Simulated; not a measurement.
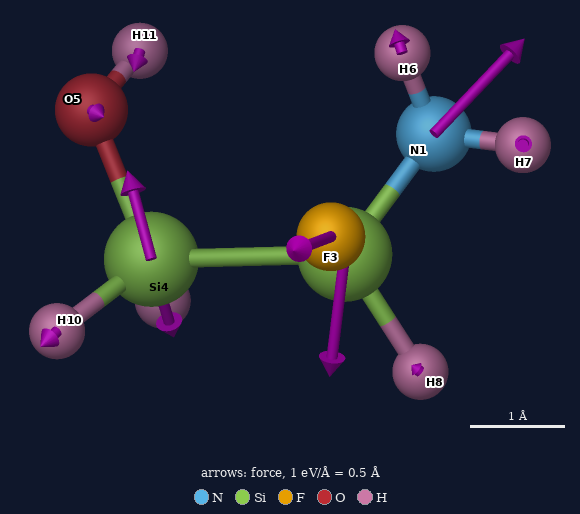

Starting geometry of Si₂NH₆OF with the computed forces as purple arrows. The picture is a ball-and-stick view, seen at a tilt.

The run was meant to prepare an end point of a later path (hydrogen shift) calculation, from a guessed geometry; whether the relaxed structure still is that end point isn't judged here.

Theory: RKS BLYP-D4/def2-SVP.

Input
```yaml
crystal:
  periodic: [false, false, false]
  atoms:
    - { symbol: "N", position_ang: [0.0958, 1.631, 0.824] }
    - { symbol: Si, position_ang: [0.9526, 0.3314, 0.2623] }
    - { symbol: F, position_ang: [1.4738, -0.327, 1.6002] }
    - { symbol: Si, position_ang: [-0.2714, -1.1833, -0.9773] }
    - { symbol: O, position_ang: [-1.8697, -1.3488, -0.3368] }
    - { symbol: H, position_ang: [-0.5276, 1.3656, 1.586] }
    - { symbol: H, position_ang: [0.7315, 2.3294, 1.2405] }
    - { symbol: H, position_ang: [2.131, 0.8894, -0.5255] }
    - { symbol: H, position_ang: [-0.5162, -0.6714, -2.3176] }
    - { symbol: H, position_ang: [0.2973, -2.5318, -1.0071] }
    - { symbol: H, position_ang: [-2.4318, -0.5414, -0.3281] }
basis:
  gaussian: { orbitals: def2-SVP }
hamiltonian:
  xc: blyp
  dispersion: d4
relax:
  f_tol: 0.02
  max_steps: 50
```

Launched with:
```bash
dft run input.yaml --threads 2 --pin off --max-ram 3072MiB --backend cpu --events-out ev --progress --plain --runs-dir out
```

Question: Is this structure relaxed? If not, where do the atoms go?

Answer: It isn't relaxed: the largest force vector, on F3, is 3.23 eV/Å. The final displacements have little in common with the starting forces (cosine between the two patterns −0.04). The largest moves after the best rigid fit, 1.12 Å, are those of H9, H10 and H11. By element the largest moves are H 1.12 Å, F 1.09 Å, O 1.06 Å, N 0.59 Å, Si 0.19 Å. Among the contacts that change: N1–Si2 1.655 → 1.755 Å, Si2–F3 1.580 → 1.653 Å, Si2–Si4 2.308 → 2.363 Å, Si4–H10 1.464 → 1.505 Å. Bond angles that change, for instance: N1–Si2–Si4 115.0° → 100.3°, N1–Si2–F3 102.2° → 114.0°, Si2–Si4–O5 110.7° → 100.8°. Among other motions, groups turn about Si4–O5 by about 75°, Si2–Si4 by about 75°. The energy falls by 0.684 eV in 30 accepted moves (35 points after the start). Largest force component: 2.7 eV/Å at the start, 0.01 eV/Å at the end. The line search rejected the trial steps at points 16, 17, 26, 29, 30 of the run, counted from 0. The run took 95 s on 2 threads of Arm Neoverse V1, with other jobs on the host, peak memory 0.15 GiB.
